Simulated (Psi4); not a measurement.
# C4H10S (SMILES CCCCS): HF/STO-3G

What is the vertical singlet–triplet gap of C4H10S at HF/STO-3G? 

The calculation is run with Psi4 1.11.

1 further run of the same task is left out (set aside as unsound or not needed).

### Step 1. The structure to begin with

C4H10S has 15 atoms, charge 0, and is taken as a singlet. SMILES: `CCCCS`. The coordinates come from a PBE0-D4/def2-TZVP relaxation. This is one conformer, not always the lowest.

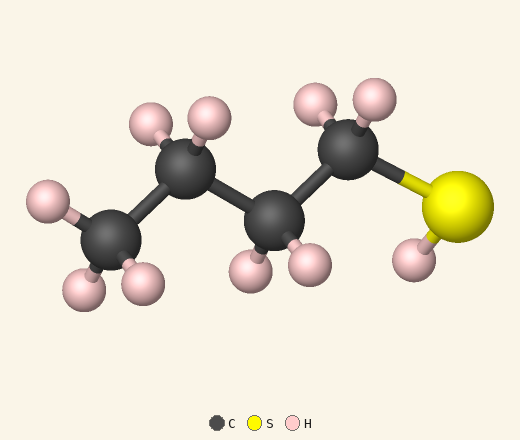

The structure, seen from a chosen angle (carbon dark grey, sulfur yellow, hydrogen pink).

### Step 2. Energy and gradient at HF/STO-3G

Contents of job.json:

```json
{
  "schema_name": "qcschema_input",
  "schema_version": 1,
  "molecule": {
    "schema_name": "qcschema_molecule",
    "schema_version": 2,
    "symbols": ["C", "C", "C", "C", "S", "H", "H", "H", "H", "H", "H", "H", "H", "H", "H"],
    "geometry": [-4.11487864, 0.06519555, 0.27590001, -1.60645618, 0.02929075, -1.11871787, 0.65044373, 0.17517761, 0.65592394, 3.15130729, 0.12226528, -0.74020572, 5.90199263, 0.42877886, 1.27329746, -4.26548981, -1.53237891, 1.57754337, -5.70942954, -0.03647171, -1.03046766, -4.32218159, 1.79429496, 1.38800384, -1.46982898, -1.69206077, -2.26294703, -1.52859946, 1.61174741, -2.45305348, 0.58109078, -1.4069011, 1.99177134, 0.54707571, 1.897474, 1.79750749, 3.28906832, 1.72437509, -2.03882552, 3.3319651, -1.58869275, -1.88141133, 5.52215768, -1.68752543, 2.62105013],
    "molecular_charge": 0,
    "molecular_multiplicity": 1,
    "fix_symmetry": "c1",
    "fix_com": true,
    "fix_orientation": true
  },
  "driver": "gradient",
  "model": {
    "method": "hf",
    "basis": "STO-3G"
  },
  "keywords": {
    "reference": "rhf",
    "puream": true,
    "e_convergence": 1e-09,
    "d_convergence": 1e-08,
    "scf_type": "pk"
  }
}
```

Command:

```console
$ psi4 --qcschema job.json -n 1 --memory 1600MB
```

stdout:

```text
[...]
  Running in c1 symmetry.
[...]
  Nuclear repulsion =  223.871496178927600
[...]
  Multiplicity = 1
[...]
  Nalpha       = 25
  Nbeta        = 25
[...]
    Number of basis functions: 39
[...]
   @RHF iter   1:  -548.59396417483231   -4.24324e+00   5.55047e-03 DIIS/ADIIS
[...]
   @RHF iter  10:  -548.63448910288650   -3.41061e-13   3.83015e-09 DIIS
[...]
    Orbital Energies [Eh]
    ---------------------
    Doubly Occupied:
       1A    -90.734405     2A    -11.045461     3A    -11.044955
       4A    -11.043965     5A    -11.036155     6A     -8.637149
       7A     -6.269592     8A     -6.267248     9A     -6.264233
      10A     -1.048671    11A     -0.974597    12A     -0.876924
      13A     -0.781779    14A     -0.758905    15A     -0.622627
      16A     -0.561920    17A     -0.556779    18A     -0.521286
      19A     -0.481461    20A     -0.469998    21A     -0.447354
      22A     -0.435157    23A     -0.425218    24A     -0.349808
      25A     -0.255759
[...]
  @RHF Final Energy:  -548.63448910288650
   => Energetics <=
    Nuclear Repulsion Energy =            223.8714961789276003
    One-Electron Energy =               -1201.1891645890573272
    Two-Electron Energy =                 428.6831793072432220
    Total Energy =                       -548.6344891028865050
[...]
 Multipole Moments:
 ------------------------------------------------------------------------------------
     Multipole            Electronic (a.u.)      Nuclear  (a.u.)        Total (a.u.)
 ------------------------------------------------------------------------------------
 L = 1.  Multiply by 2.5417464519 to convert [e a0] to [Debye]
 Dipole X            :        -79.2194124           78.8902075           -0.3292049
 Dipole Y            :         -8.5305303            8.2958977           -0.2346327
 Dipole Z            :        -14.5795444           14.5193327           -0.0602118
 Magnitude           :                                                    0.4087221
[...]
  -Total Gradient:
     Atom            X                  Y                   Z
    ------   -----------------  -----------------  -----------------
       1        0.022145733528    -0.000487614584    -0.014121763813
       2       -0.000249229284     0.000908705651     0.028753398714
       3        0.003003129521     0.000774082637    -0.029123853061
       4       -0.032730145879    -0.002995085804     0.012009058620
       5        0.002050841088     0.006712730998    -0.005103379034
       6       -0.001195984149    -0.004400828368     0.004328122539
       7       -0.005161136045    -0.000200098292    -0.002130361900
       8       -0.001334463129     0.004872186576     0.003827316838
       9        0.000730560734    -0.004510603339    -0.004737551361
      10        0.000829587918     0.004051464258    -0.005051265829
      11        0.000682272478    -0.004142583574     0.004642111464
      12        0.001097213987     0.003811116300     0.004213878163
[...]
```

Wall time 1.7 s (1 thread of Intel Xeon 6975P-C (Granite Rapids), shared host); peak memory 0.18 GiB.

### Step 3. The triplet

Contents of run.py:

```python
import psi4

psi4.set_memory('1600 MB')
psi4.set_num_threads(1)
psi4.set_output_file('psi4.out', False)

molecule = psi4.geometry("""
0 3
C     -2.177500     0.034500     0.146000
C     -0.850100     0.015500    -0.592000
C      0.344200     0.092700     0.347100
C      1.667600     0.064700    -0.391700
S      3.123200     0.226900     0.673800
H     -2.257200    -0.810900     0.834800
H     -3.021300    -0.019300    -0.545300
H     -2.287200     0.949500     0.734500
H     -0.777800    -0.895400    -1.197500
H     -0.808900     0.852900    -1.298100
H      0.307500    -0.744500     1.054000
H      0.289500     1.004100     0.951200
H      1.740500     0.912500    -1.078900
H      1.763200    -0.840700    -0.995600
H      2.922200    -0.893000     1.387000
symmetry c1
no_reorient
no_com
""")

psi4.set_options({
    'basis': 'STO-3G',
    'reference': 'uhf',
    'puream': True,
    'e_convergence': 1e-09,
    'd_convergence': 1e-08,
    'scf_type': 'pk',
    'maxiter': 200,
})

e_tot, wfn = psi4.gradient("scf", molecule=molecule, return_wfn=True)
psi4.oeprop(wfn, "DIPOLE", "LOWDIN_CHARGES", "MULLIKEN_CHARGES", title="SCF")
print('gradient / Eh bohr^-1')
print(e_tot.np.round(6))
print(f'energy = {wfn.energy():.10f} Eh')
for k, v in sorted(psi4.core.scalar_variables().items()):
    print(f'{k:45s} {v:18.10f}')
```

Command:

```console
$ python run.py
```

psi4.out:

```text
[...]
  Running in c1 symmetry.
[...]
  Nuclear repulsion =  223.871496066331815
[...]
  Multiplicity = 3
[...]
  Nalpha       = 26
  Nbeta        = 24
[...]
    Number of basis functions: 39
[...]
   @UHF iter   1:  -548.31352089428731   -3.96280e+00   4.04234e-03 DIIS/ADIIS
[...]
   @UHF iter  18:  -548.35861153798555   -4.54747e-13   5.68088e-09 DIIS
[...]
   @S^2 Observed:                2.015641168E+00
[...]
  @UHF Final Energy:  -548.35861153798555
   => Energetics <=
    Nuclear Repulsion Energy =            223.8714960663318152
    One-Electron Energy =               -1201.1373857602138742
    Two-Electron Energy =                 428.9072781558965062
    Total Energy =                       -548.3586115379855528
  UHF NO Occupations:
  HONO-2 :   24  A 1.9943047
  HONO-1 :   25  A 1.0000000
[...]
  -Total Gradient:
     Atom            X                  Y                   Z
    ------   -----------------  -----------------  -----------------
       1        0.024185244943    -0.000381159791    -0.011766681674
       2        0.005194266670     0.000221423323     0.023048385929
       3       -0.008644348607     0.002779293141    -0.010201692426
       4        0.209119452849     0.042006672060     0.162606173972
       5       -0.260541295967    -0.054801100638    -0.165384568948
       6       -0.001108336093    -0.004450810858     0.004282899254
       7       -0.004093503661    -0.000222230806    -0.002798785450
       8       -0.001224907202     0.004921884982     0.003774824639
       9        0.000640358923    -0.004685486907    -0.005125094302
      10        0.000791295866     0.004185091938    -0.005320563141
      11        0.002047178156    -0.003051899060     0.003076857392
      12        0.003111184141     0.002640639015     0.003024131943
[...]
 Multipole Moments:
 ------------------------------------------------------------------------------------
     Multipole            Electronic (a.u.)      Nuclear  (a.u.)        Total (a.u.)
 ------------------------------------------------------------------------------------
 L = 1.  Multiply by 2.5417464519 to convert [e a0] to [Debye]
 Dipole X            :        -78.2662655           78.8902076            0.6239421
 Dipole Y            :         -8.4919743            8.2958977           -0.1960766
 Dipole Z            :        -14.0506166           14.5193327            0.4687162
 Magnitude           :                                                    0.8046394
[...]
```

Standard output:

```text
gradient / Eh bohr^-1
[[ 2.41850e-02 -3.81000e-04 -1.17670e-02]
 [ 5.19400e-03  2.21000e-04  2.30480e-02]
 [-8.64400e-03  2.77900e-03 -1.02020e-02]
 [ 2.09119e-01  4.20070e-02  1.62606e-01]
 [-2.60541e-01 -5.48010e-02 -1.65385e-01]
 [-1.10800e-03 -4.45100e-03  4.28300e-03]
 [-4.09400e-03 -2.22000e-04 -2.79900e-03]
 [-1.22500e-03  4.92200e-03  3.77500e-03]
 [ 6.40000e-04 -4.68500e-03 -5.12500e-03]
 [ 7.91000e-04  4.18500e-03 -5.32100e-03]
 [ 2.04700e-03 -3.05200e-03  3.07700e-03]
 [ 3.11100e-03  2.64100e-03  3.02400e-03]
 [ 3.28000e-04  5.63800e-03 -8.09500e-03]
 [ 5.38300e-03 -3.98000e-03 -2.71700e-03]
 [ 2.48120e-02  9.18000e-03  1.15960e-02]]
energy = -548.3586115380 Eh
CURRENT ENERGY                                   -548.3586115380
CURRENT REFERENCE ENERGY                         -548.3586115380
DD SOLVATION ENERGY                                 0.0000000000
HF KINETIC ENERGY                                 543.3627714969
HF POTENTIAL ENERGY                             -1091.7213830349
HF TOTAL ENERGY                                  -548.3586115380
HF VIRIAL RATIO                                     2.0091942995
NUCLEAR REPULSION ENERGY                          223.8714960663
ONE-ELECTRON ENERGY                             -1201.1373857602
PCM POLARIZATION ENERGY                             0.0000000000
PE ENERGY                                           0.0000000000
SCF ITERATION ENERGY                             -548.3586115380
SCF ITERATIONS                                     18.0000000000
SCF TOTAL ENERGY                                 -548.3586115380
TWO-ELECTRON ENERGY                               428.9072781559
```

Run time: 1.7 s. Hardware: 1 thread of Intel Xeon 6975P-C (Granite Rapids), shared host; peak memory 0.18 GiB.

### Step 4. Summary of results

Level: HF/STO-3G.

| quantity | value |
| --- | --- |
| singlet: total energy | -548.63449 Eh |
| singlet: dipole moment | 1.04 D |
| singlet: HOMO energy | -6.96 eV |
| singlet: LUMO energy | 12.28 eV |
| singlet: HOMO–LUMO gap | 19.24 eV |
| singlet: largest force on an atom | 1.799 eV/Å |
| triplet: total energy | -548.35861 Eh |
| triplet: dipole moment | 2.05 D |
| triplet: HOMO energy (highest over α and β) | 0.38 eV |
| triplet: LUMO energy (lowest over α and β) | 4.70 eV |
| triplet: ⟨S²⟩ | 2.016 |
| triplet: largest force on an atom | 16.117 eV/Å |
| vertical energy of the triplet above the singlet | 7.507 eV |

At this shape the triplet lies 7.51 eV (724 kJ/mol) above the singlet. The largest force (singlet) is 1.80 eV/Å: the shape isn't a stationary point for this species at this level. In a minimal basis such a difference can be off by several eV, whatever the method.
